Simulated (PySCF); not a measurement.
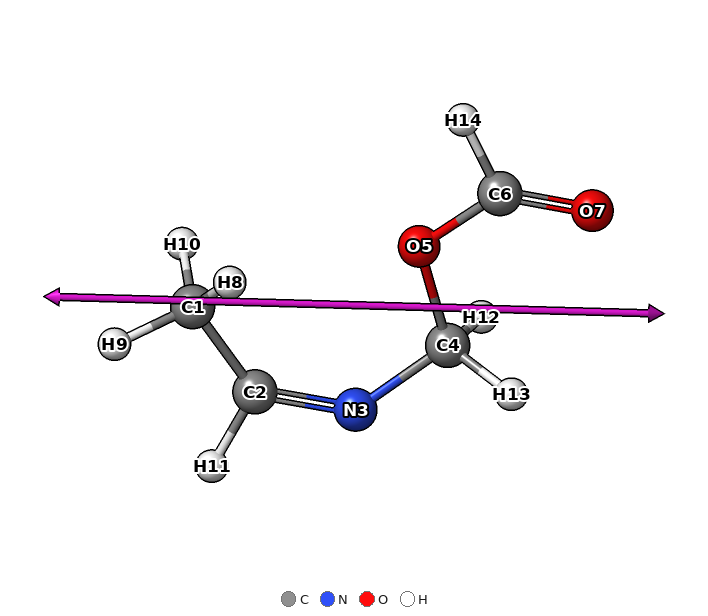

The double arrow shows the direction of the transition dipole to excited singlet state 4 (its length means nothing). Geometry: a distorted geometry made from a computed GFN2-xTB structure, not a minimum. Properties computed with TDDFT ωB97X-D/def2-SVPD, vertical, gas phase, core orbitals frozen in the response (PySCF 2.14.0).

How is the transition polarised?

Nearly parallel to the C2–N3 bond.

Where does the transition lie, and how strong is it?

7.57 eV (164 nm), oscillator strength 0.25, mainly HOMO−1 → LUMO (weight 0.80); transition dipole 2.93 D.

The TDDFT wB97X-D/def2-SVPD run behind this (14 atoms in its input) took 54 s (wall time) on one thread of Arm Neoverse N1, with a peak memory of 0.9 GiB. The host was shared with other jobs.
